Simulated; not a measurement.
# Phonon-limited resistivity of Li2Re in the C11b ordering

The plan: relax Li2Re in the C11b ordering, check its phonons, and, if the lattice is stable, compute its Eliashberg function and ρ(T).

Method: DFT PBE, scalar-relativistic, plane waves, PAW.

The structure was built from a prototype and need not be the compound's stable phase.

## 1. The starting structure

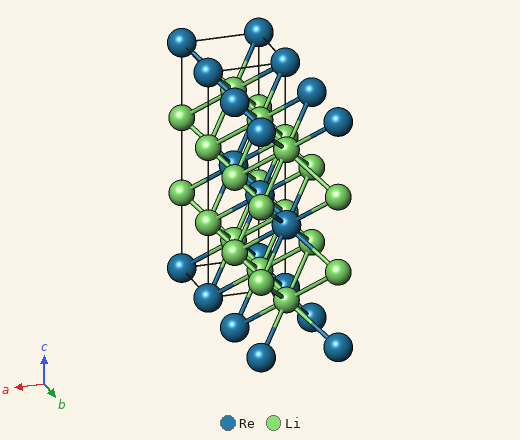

Start, viewed from a free direction; rhenium blue, lithium green. 1×3×1 cells are drawn. This picture shows the conventional cell, with its axes. Some periodic images of atoms are drawn too.

## 2. Rough relaxation

Large forces or a large pressure at the start call for a first relaxation with loose thresholds.

input.yaml reads:

```yaml
crystal:
  lattice:
    - [3.36613, 0.0, 0.0]
    - [0.0, 3.36613, 0.0]
    - [1.68306, 1.68306, 5.04919]
  atoms:
    - { symbol: Re, position: [0.0, 0.0, 0.0] }
    - { symbol: Li, position: [0.66666667, 0.66666667, 0.66666667] }
    - { symbol: Li, position: [0.33333333, 0.33333333, 0.33333333] }
kpoints:
  mp_grid: { grid: [6, 6, 6] }
hamiltonian:
  xc: pbe
scf:
  occupations: { method: gaussian, width: 0.1 }
output:
  forces: true
  stress: true
  eigenvalues: true
relax:
  adjacent_minimum: "off"
  f_tol: 0.05
  max_steps: 80
  cell: { stress_tol: 0.5 }
```

Started as:

```sh
$ dft run input.yaml --threads 4 --pin off --max-ram 8192MiB --backend cpu --events-out ev --progress --plain --runs-dir out
```

Numbers of over 12 decimals in the logs are rounded to 6 here.

The program printed:

```text
The last accepted step is kept in <dir> (removed where the run ends without a failure and the disk answers)
Engine: dft, aarch64-unknown-linux-gnu
Pseudopotentials: kind: paw
Pseudopotential: Re, paw, valence charge 15, recommended cutoff 420 eV (normal), Re.paw
Pseudopotential: Li, paw, valence charge 3, recommended cutoff 420 eV (normal), Li.paw
Functional definition: PBE
  parameter kappa = 0.804
  parameter beta = 0.066725
  exchange = pbe_x(kappa = kappa, mu = beta*pi^2/3)
  correlation = pbe_c(beta = beta)
Crystal: 3 atoms, lattice volume = 57.212 Å³
Basis set: ecut = 420 eV, 1109 PW (Γ), exchange–correlation on 48×48×80 points (8 copies of the dense FFT grid, shifted against one another)
Bands: 15, of which v1, the nominal top of the filled ones, is band 11 counted from 1 (10 counted from 0)
Symmetry: 16 space group operations
Space group: I4/mmm (ITA 139), of the structure as read, at distance tolerance 3.9e-5 Å
k-points: 30 of 216
Non-local potential: Re, projectors of the file, l = 0: 3, l = 1: 2, l = 2: 2, l = 3: 1
Non-local potential: Li, projectors of the file, l = 0: 3, l = 1: 2, l = 2: 1
PAW form: soft (Blöchl's): semilocal exchange-correlation on the pseudo side does not see the compensation charge
PAW one-centre angular grid: Re, 590 points (default); XC on 64 Gauss nodes
PAW one-centre angular grid: Li, 110 points (default); XC on 64 Gauss nodes
Initial density: superposition of atomic densities (neutral atoms: chi_scale 0, normalization atom), corrected by the library's trained network
Initial wavefunctions: pseudopotential atomic-orbital guess
Functional: x = pbe(κ = 0.804, μ = 0.219515), c = pbe(β = 0.066725)
SCF iter   1: F=—  HF=-11274.032632 eV  |F-HF|=—  |Δ(HF+E_count)|=         —  Δρ=1.14e-2  dr2=8.66e-2  ethr=1.77e-3  ⟨swp⟩=3.3  Hψ=1957  notcnv=0
preconditioner: auto → Kerker (q_TF=auto, 2.309 Å⁻¹)  [metal: Δε(μ)=0.062 eV  Ē_g=4.037 eV  σ=0.100 eV  W_gap=0.34  n_scr=10 (ndim 8)  ℏωp=14.7 eV  f_vac=0.000  D(μ)=2.75/eV (n_scr^D=32)]
SCF iter   2: F=—  HF=-11274.016819 eV  |F-HF|=—  |Δ(HF+E_count)|=   1.58e-2  Δρ=4.99e-3  dr2=2.25e-2  ethr=4.12e-4  ⟨swp⟩=1.0  Hψ=690  notcnv=0
SCF iter   3: F=—  HF=-11274.012641 eV  |F-HF|=—  |Δ(HF+E_count)|=   4.18e-3  Δρ=9.51e-4  dr2=7.96e-4  ethr=1.07e-4  ⟨swp⟩=1.1  Hψ=455  notcnv=0
SCF iter   4: F=—  HF=-11274.012627 eV  |F-HF|=—  |Δ(HF+E_count)|=   1.45e-5  Δρ=1.87e-4  dr2=2.47e-5  ethr=3.79e-6  ⟨swp⟩=2.0  Hψ=527  notcnv=0
SCF iter   5: F=—  HF=-11274.012625 eV  |F-HF|=—  |Δ(HF+E_count)|=   1.75e-6  Δρ=5.05e-5  dr2=1.57e-6  ethr=1.18e-7  ⟨swp⟩=2.3  Hψ=621  notcnv=0
SCF iter   6: F=—  HF=-11274.012625 eV  |F-HF|=—  |Δ(HF+E_count)|=   2.73e-8  Δρ=1.87e-5  dr2=2.62e-7  ethr=7.48e-9  ⟨swp⟩=2.7  Hψ=727  notcnv=0
SCF iter   7: F=-11274.012625 eV  HF=-11274.012625 eV  |F-HF|=3.55e-8  |Δ(HF+E_count)|=   9.82e-9  Δρ=7.61e-6  dr2=5.30e-8  ethr=4.76e-10  ⟨swp⟩=3.8  Hψ=1358  notcnv=0
SCF 1 converged in 7 iterations: F = -11274.012625 eV  dr2 = 5.30e-8
  greatest PAW one-centre occupation: 1.000 electrons in one spin orbital (limit 2), on the Li atom at site 2 (counted from 0), in its partial waves of l = 0
relax step   1: F+E_penalty+E_count = -11274.01262503 eV  Δ(F+E_penalty+E_count) = +0.000e0 eV  max|allowed force component| = 7.499e-2 eV/Å  Δτ_max = 0.0000 Å  P = -15.205 GPa  Ω = 57.212 Å³  (7 SCF iters, dr2 threshold 1.00e-7 eV, accepted)
Crystal: 3 atoms, lattice volume = 51.115 Å³
Basis set: ecut = 420 eV, 1005 PW (Γ), exchange–correlation on 48×48×80 points (8 copies of the dense FFT grid, shifted against one another)
Initial density: handed on by an earlier stage of this run
Initial wavefunctions: those handed on with the density
iter 1 solved again at ethr=6.19e-4 eV; its pass at ethr=3.10e-3 eV (dr2=1.30e-1 eV) is discarded
SCF iter   1: F=—  HF=-11274.732346 eV  |F-HF|=—  |Δ(HF+E_count)|=         —  Δρ=1.05e-2  dr2=1.28e-1  ethr=6.19e-4  ⟨swp⟩=1.0  Hψ=2721  notcnv=0
preconditioner: auto → Kerker (q_TF=auto, 2.352 Å⁻¹)  [metal: Δε(μ)=0.047 eV  Ē_g=4.510 eV  σ=0.100 eV  W_gap=0.26  n_scr=10 (ndim 8)  ℏωp=15.6 eV  f_vac=0.000  D(μ)=2.31/eV (n_scr^D=24)]
SCF iter   2: F=—  HF=-11274.710006 eV  |F-HF|=—  |Δ(HF+E_count)|=   2.23e-2  Δρ=2.28e-3  dr2=2.89e-3  ethr=6.10e-4  ⟨swp⟩=2.1  Hψ=625  notcnv=0
SCF iter   3: F=—  HF=-11274.710055 eV  |F-HF|=—  |Δ(HF+E_count)|=   4.87e-5  Δρ=1.28e-3  dr2=6.46e-4  ethr=1.37e-5  ⟨swp⟩=1.6  Hψ=475  notcnv=0
SCF iter   4: F=—  HF=-11274.710064 eV  |F-HF|=—  |Δ(HF+E_count)|=   9.21e-6  Δρ=2.30e-4  dr2=4.09e-5  ethr=3.08e-6  ⟨swp⟩=2.7  Hψ=661  notcnv=0
SCF iter   5: F=—  HF=-11274.710058 eV  |F-HF|=—  |Δ(HF+E_count)|=   5.91e-6  Δρ=6.99e-5  dr2=4.63e-6  ethr=1.95e-7  ⟨swp⟩=2.0  Hψ=523  notcnv=0
SCF iter   6: F=—  HF=-11274.710058 eV  |F-HF|=—  |Δ(HF+E_count)|=   8.82e-8  Δρ=1.50e-5  dr2=3.22e-7  ethr=2.21e-8  ⟨swp⟩=1.1  Hψ=453  notcnv=0
SCF iter   7: F=-11274.710058 eV  HF=-11274.710058 eV  |F-HF|=1.37e-8  |Δ(HF+E_count)|=   2.25e-8  Δρ=5.64e-6  dr2=2.34e-8  ethr=1.43e-9  ⟨swp⟩=3.8  Hψ=1224  notcnv=0
SCF 2 converged in 7 iterations: F = -11274.710058 eV  dr2 = 2.34e-8
relax step   2: F+E_penalty+E_count = -11274.71005819 eV  Δ(F+E_penalty+E_count) = -6.974e-1 eV  max|allowed force component| = 1.432e-1 eV/Å  Δτ_max = 0.0045 Å  P = -14.017 GPa  Ω = 51.115 Å³  energy of the carried Pulay correction = +1.332e-3 eV  (7 SCF iters, dr2 threshold 3.00e-7 eV, accepted)
Crystal: 3 atoms, lattice volume = 46.039 Å³
Basis set: ecut = 420 eV, 869 PW (Γ), exchange–correlation on 48×48×80 points (8 copies of the dense FFT grid, shifted against one another)
iter 1 solved again at ethr=1.20e-3 eV; its pass at ethr=3.10e-3 eV (dr2=2.52e-1 eV) is discarded
SCF iter   1: F=—  HF=-11275.374557 eV  |F-HF|=—  |Δ(HF+E_count)|=         —  Δρ=1.36e-2  dr2=2.49e-1  ethr=1.20e-3  ⟨swp⟩=1.0  Hψ=2840  notcnv=0
preconditioner: auto → Kerker (q_TF=auto, 2.394 Å⁻¹)  [metal: Δε(μ)=0.016 eV  Ē_g=4.986 eV  σ=0.100 eV  W_gap=0.09  n_scr=10 (ndim 8)  ℏωp=16.4 eV  f_vac=0.000  D(μ)=2.23/eV (n_scr^D=24)]
SCF iter   2: F=—  HF=-11275.337831 eV  |F-HF|=—  |Δ(HF+E_count)|=   3.67e-2  Δρ=3.23e-3  dr2=1.30e-2  ethr=1.18e-3  ⟨swp⟩=2.0  Hψ=574  notcnv=0
SCF iter   3: F=—  HF=-11275.336424 eV  |F-HF|=—  |Δ(HF+E_count)|=   1.41e-3  Δρ=1.71e-3  dr2=3.14e-3  ethr=6.18e-5  ⟨swp⟩=1.2  Hψ=474  notcnv=0
SCF iter   4: F=—  HF=-11275.335648 eV  |F-HF|=—  |Δ(HF+E_count)|=   7.75e-4  Δρ=3.35e-4  dr2=1.12e-4  ethr=1.50e-5  ⟨swp⟩=2.3  Hψ=597  notcnv=0
SCF iter   5: F=—  HF=-11275.335641 eV  |F-HF|=—  |Δ(HF+E_count)|=   7.06e-6  Δρ=1.12e-4  dr2=8.74e-6  ethr=5.34e-7  ⟨swp⟩=2.0  Hψ=529  notcnv=0
[...]
relax step  10: F+E_penalty+E_count = -11276.62873231 eV  Δ(F+E_penalty+E_count) = -4.062e-2 eV  max|allowed force component| = 1.315e-1 eV/Å  Δτ_max = 0.0063 Å  P = -0.154 GPa  Ω = 42.082 Å³  energy of the carried Pulay correction = +3.606e-3 eV  (6 SCF iters, dr2 threshold 3.00e-7 eV, accepted)
relax step  11: F+E_penalty+E_count = -11276.63068218 eV  Δ(F+E_penalty+E_count) = -1.950e-3 eV  max|allowed force component| = 3.263e-2 eV/Å  Δτ_max = 0.0354 Å  P = -0.117 GPa  Ω = 42.607 Å³  energy of the carried Pulay correction = +3.463e-3 eV  (6 SCF iters, dr2 threshold 3.00e-7 eV, accepted)
relax step  12: F+E_penalty+E_count = -11276.63404283 eV  Δ(F+E_penalty+E_count) = -3.361e-3 eV  max|allowed force component| = 6.383e-3 eV/Å  Δτ_max = 0.0118 Å  P = +0.176 GPa  Ω = 42.277 Å³  energy of the carried Pulay correction = +3.553e-3 eV  (6 SCF iters, dr2 threshold 3.00e-7 eV, accepted)
relax step  13: F+E_penalty+E_count = -11276.69388992 eV  Δ(F+E_penalty+E_count) = -5.985e-2 eV  max|allowed force component| = 2.817e-3 eV/Å  Δτ_max = 0.0000 Å  P = +1.932 GPa  Ω = 42.277 Å³  stress off target by 5.64e0 GPa  SCF on the basis re-selected at this cell (its energy is not comparable with the rows above)  (6 SCF iters)
relax step  14: F+E_penalty+E_count = -11276.73312562 eV  Δ(F+E_penalty+E_count) = -3.924e-2 eV  max|allowed force component| = 2.137e-2 eV/Å  Δτ_max = 0.0273 Å  P = +0.602 GPa  Ω = 43.707 Å³  energy of the carried Pulay correction = -4.637e-4 eV  (6 SCF iters, dr2 threshold 3.00e-7 eV, accepted)
relax step  15: F+E_penalty+E_count = -11276.75302368 eV  Δ(F+E_penalty+E_count) = -1.990e-2 eV  max|allowed force component| = 2.316e-2 eV/Å  Δτ_max = 0.0199 Å  P = +1.014 GPa  Ω = 44.570 Å³  energy of the carried Pulay correction = -7.023e-4 eV  (6 SCF iters, dr2 threshold 3.00e-7 eV, accepted)
relax step  16: F+E_penalty+E_count = -11276.75412339 eV  Δ(F+E_penalty+E_count) = -1.100e-3 eV  max|allowed force component| = 2.190e-2 eV/Å  Δτ_max = 0.0070 Å  P = -0.392 GPa  Ω = 45.511 Å³  energy of the carried Pulay correction = -1.003e-3 eV  (6 SCF iters, dr2 threshold 3.00e-7 eV, accepted)
relax step  17: F+E_penalty+E_count = -11276.75467454 eV  Δ(F+E_penalty+E_count) = -5.511e-4 eV  max|allowed force component| = 7.641e-3 eV/Å  Δτ_max = 0.0004 Å  P = -0.032 GPa  Ω = 45.251 Å³  energy of the carried Pulay correction = -9.233e-4 eV  (6 SCF iters, dr2 threshold 3.00e-7 eV, accepted)
Basis set: ecut = 420 eV, 871 PW (Γ), exchange–correlation on 36×36×100 points (8 copies of the dense FFT grid, shifted against one another)
iter 1 solved again at ethr=1.78e-7 eV; its pass at ethr=3.10e-3 eV (dr2=3.73e-5 eV) is discarded
SCF iter   1: F=—  HF=-11276.755995 eV  |F-HF|=—  |Δ(HF+E_count)|=         —  Δρ=2.80e-4  dr2=1.61e-6  ethr=1.78e-7  ⟨swp⟩=3.0  Hψ=3232  notcnv=0
preconditioner: auto → none  [insulator: Δε(μ)=0.165 eV  Ē_g=6.073 eV  σ=0.100 eV  W_gap=0.54  n_scr=4 (ndim 8)  ℏωp=16.6 eV  f_vac=0.000  D(μ)=1.97/eV (n_scr^D=14)  ε∞_Penn≈8.4]
SCF iter   2: F=—  HF=-11276.756105 eV  |F-HF|=—  |Δ(HF+E_count)|=   1.09e-4  Δρ=1.40e-4  dr2=3.97e-7  ethr=7.68e-9  ⟨swp⟩=2.1  Hψ=739  notcnv=0
iter 3 did not close the SCF: its close was put off for the readings that it lacked (scf_convergence_deferred on its scf_iter line)
SCF iter   3: F=-11276.756140 eV  HF=-11276.756140 eV  |F-HF|=6.53e-9  |Δ(HF+E_count)|=   3.55e-5  Δρ=3.36e-6  dr2=1.59e-9  ethr=1.89e-9  ⟨swp⟩=2.0  Hψ=735  notcnv=0
iter 4 did not close the SCF: its close was put off for the readings that it lacked (scf_convergence_deferred on its scf_iter line)
SCF iter   4: F=-11276.756140 eV  HF=-11276.756140 eV  |F-HF|=1.55e-10  |Δ(HF+E_count)|=   7.02e-9  Δρ=7.90e-7  dr2=3.68e-10  ethr=7.56e-12  ⟨swp⟩=2.1  Hψ=764  notcnv=0
iter 5 did not close the SCF: its close was put off for the readings that it lacked (scf_convergence_deferred on its scf_iter line)
SCF iter   5: F=-11276.756140 eV  HF=-11276.756140 eV  |F-HF|=4.55e-11  |Δ(HF+E_count)|=  1.46e-11  Δρ=2.03e-7  dr2=6.26e-11  ethr=1.75e-12  ⟨swp⟩=2.7  Hψ=705  notcnv=0
SCF iter   6: F=-11276.756140 eV  HF=-11276.756140 eV  |F-HF|=0.00e0  |Δ(HF+E_count)|=  3.64e-12  Δρ=3.47e-8  dr2=1.25e-12  ethr=1.00e-12  ⟨swp⟩=1.2  Hψ=1025  notcnv=0
SCF 18 converged in 6 iterations: F = -11276.756140 eV  dr2 = 1.25e-12
relax step  18: F+E_penalty+E_count = -11276.75614008 eV  Δ(F+E_penalty+E_count) = -1.466e-3 eV  max|allowed force component| = 7.400e-3 eV/Å  Δτ_max = 0.0000 Å  P = -0.001 GPa  Ω = 45.251 Å³  stress off target by 1.48e-1 GPa  SCF on the basis re-selected at this cell (its energy is not comparable with the rows above)  (6 SCF iters)
basis re-selected at this cell: Δ(F+E_penalty+E_count) = -1.466e-3 eV, ΔP = +0.031 GPa vs the last step (what re-selecting the basis moved, of the pressure what is left beyond the Pulay correction that the steps carried, after the strain that the cell walked since its last selection, with what the two solves' SCF thresholds leave and, on support functions, any second-order correction that the steps lacked; it is no measure of the basis error at this ecutwfc). The dense FFT grid was sized anew with the basis: this SCF ran on 18×18×50 points, the steps before it on 18×18×45, so part of this shift can come from that change (see relax.cell in the input reference). [rest of the remark cut]
SCF converged after 6 iterations
Free energy (F): -11276.756140 eV
Harris-Foulkes:  -11276.756140 eV  (|F-HF|=0.00e0)
Internal energy: -11276.746307 eV  (E = F + TS)
E sigma→0 (E₀):  -11276.751224 eV
Entropy (-TS):   -0.009833 eV (-3.278 meV/atom)
Fermi energy:    8.822361 eV
--- Per-component energies (eV) ---
  E_band       = -431.283560
  E_kinetic    = 583.127582
  E_local      = -2575.965397  (includes V_loc(G=0)·N_el)
  E_nonlocal   = -14.869839
  E_hartree    = 1037.875740
  E_xc         = -423.782564
  E_vxc        = -329.645598  (∫ρ·V_xc dr)
  E_paw        = -8701.766158  (= ΣΔE_a)
  E_vpaw       = -169.681695  (= ΣTr[D̂ρ^β])
  E_aug_tail   = -0.000051  (compensation charges beyond the density's cutoff)
  E_ewald      = -1181.365621
  E_smearing   = -0.009833  (= −TS)
  E_closure    = -0.000000  (closes the sum)
  Σ components = -11276.756140   (vs F -11276.756140, Δ=0.00e0)
--- Forces (eV/Å), atoms counted from 1 ---
  atom   1  Re    -0.00000000     0.00000000     0.00000000
  atom   2  Li     0.00000000     0.00000000    -0.00739991
  atom   3  Li    -0.00000000    -0.00000000     0.00739991
  max |Σ_I F_I| component: 2.60e-18 eV/Å
--- Stress (GPa, compression-positive) ---
       -0.075482       0.000000      -0.000000
        0.000000      -0.075482      -0.000000
       -0.000000      -0.000000       0.147880
  P = ⅓ Tr σ = -0.0010 GPa (-0.010 kbar)
--- Band table (eV; the first three rows and the last of 30) ---
  k-point 0: bands = [... 7 lower, 3.7238, 5.2676, 7.2987, 7.5956, 10.8830, 10.8830, 12.8321, 15.0496]
  k-point 1: bands = [... 7 lower, 3.7238, 5.3280, 6.8094, 8.0966, 10.8832, 10.8832, 12.8321, 14.8193]
  k-point 2: bands = [... 7 lower, 3.7238, 5.5074, 6.2789, 8.6043, 10.8837, 10.8837, 12.8321, 14.3925]
  k-point 29: bands = [... 7 lower, 6.2781, 6.2849, 9.6170, 12.9686, 13.3223, 15.0980, 15.5726, 16.0420]
--- Relaxed structure (16 steps of the walk, 16 accepted, 2 SCFs on fresh bases) ---
  F+E_penalty+E_count = -11276.75614008 eV   max|allowed force component| = 7.400e-3 eV/Å   (the final SCF, on the basis selected at the relaxed cell)
  cell:  # Å, volume = 45.2506 Å³
    - [2.538706, -3.1114946532763345e-13, 1.2569868163680776e-6]
    - [-3.1114946535710863e-13, 2.538706, 1.2569868164276092e-6]
    - [1.269350, 1.269350, 7.021013]
  atoms:
    - { symbol: Re, position: [-1.1183731953837247e-18, -1.1183727474267756e-18, 2.2367493855535824e-18] }
    - { symbol: Li, position: [0.655062, 0.655062, 0.689876] }
    - { symbol: Li, position: [0.344938, 0.344938, 0.310124] }
```

Run time: 7.8 s. Hardware: 4 threads of Arm Neoverse V2, shared host; peak memory 0.34 GiB.

Relaxation path:

```csv
step,energy less that of the first step (eV),largest force component (eV/Å),pressure (GPa),volume (Å³)
1,0.0000,0.0750,-15.20,57.21
2,-0.6974,0.1432,-14.02,51.11
3,-1.3230,0.2375,-11.77,46.04
4,-1.8497,0.2338,-7.28,41.62
5,-2.1945,0.0646,-0.30,38.13
6,-2.3192,0.0952,4.03,37.57
7,-2.4205,0.0391,2.65,38.91
8,-2.5061,0.0926,2.31,39.82
9,-2.5755,0.1084,2.22,40.96
10,-2.6161,0.1315,-0.15,42.08
11,-2.6181,0.0326,-0.12,42.61
12,-2.6214,0.0064,0.18,42.28
13*,-2.6813,0.0028,1.93,42.28
14,-2.7205,0.0214,0.60,43.71
15,-2.7404,0.0232,1.01,44.57
16,-2.7415,0.0219,-0.39,45.51
17,-2.7421,0.0076,-0.03,45.25
18*,-2.7435,0.0074,0.00,45.25
```

Relaxation steps marked * repeat the geometry before them on a plane-wave basis chosen anew for their cell, so energy and pressure can jump there.

The run keeps the 16 symmetry operations that it works with, so distortions that break them were not tested.

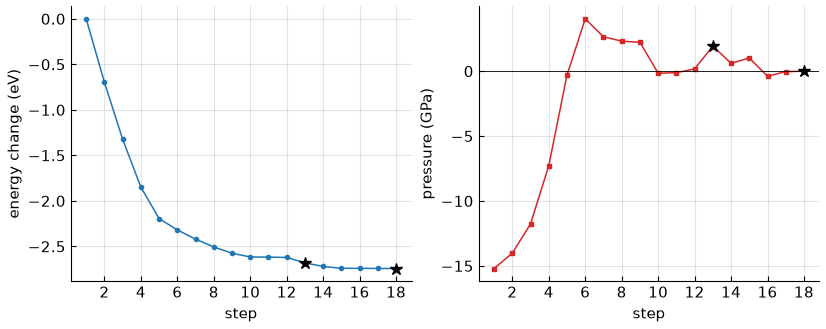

Energy and pressure along the relaxation. Stars mark steps on a basis chosen anew.

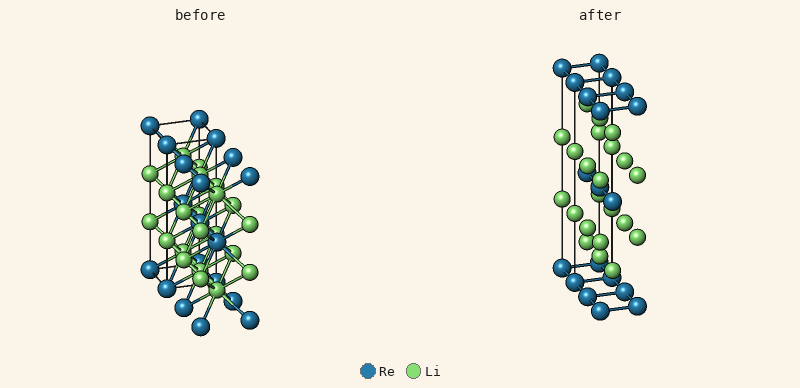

The structure before and after the relaxation, drawn at the same scale.

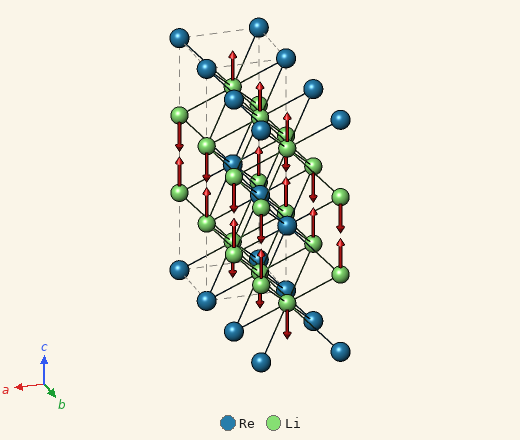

Displacements in the relaxation, exaggerated, measured against the changing cell; the longest in the cell stands for 0.16 Å. 1×3×1 conventional cells are drawn. Some periodic images of atoms are drawn too.

```csv
cell as run,before,after,change
a (Å),3.366,2.539,-24.6 %
b (Å),3.366,2.539,-24.6 %
c (Å),5.582,7.247,+29.8 %
α (°),72.45,79.91,+10.3 %
β (°),72.45,79.91,+10.3 %
volume (Å³/atom),19.07,15.08,-20.9 %
```

The atoms that moved most (Å, as changes of fractional coordinates times the final cell):

```csv
atom,dx,dy,dz,length
Li2,0.000,0.000,0.163,0.163
Li3,0.000,0.000,-0.163,0.163
```

The relaxed structure:

```xyz
3
Lattice="2.5387 0.0000 0.0000 0.0000 2.5387 0.0000 1.2693 1.2693 7.0210" Properties=species:S:1:pos:R:3 pbc="T T T"
Re    0.0000    0.0000    0.0000
Li    2.5387    2.5387    4.8436
Li    1.2694    1.2694    2.1774
```

Numbers from this step:

- pressure: -0.001028 GPa
- volume per atom: 15.08 Å³
- metallic on mesh: yes
- gap on the k-mesh: 0 eV

The largest force is now 0.0074 eV/Å and the largest stress component 0.15 GPa.

(Part 1 of 5 ends here.)

[Logs are printed without paths, hosts, clocks, repeated set-up lines and the standing remarks that a program may print on its own settings, such as how far it seeks lower states.]

[Hosts, paths, dates, database ids (printed as entryN), source tags and the programs' standing remarks are cut or masked in the printed files.]
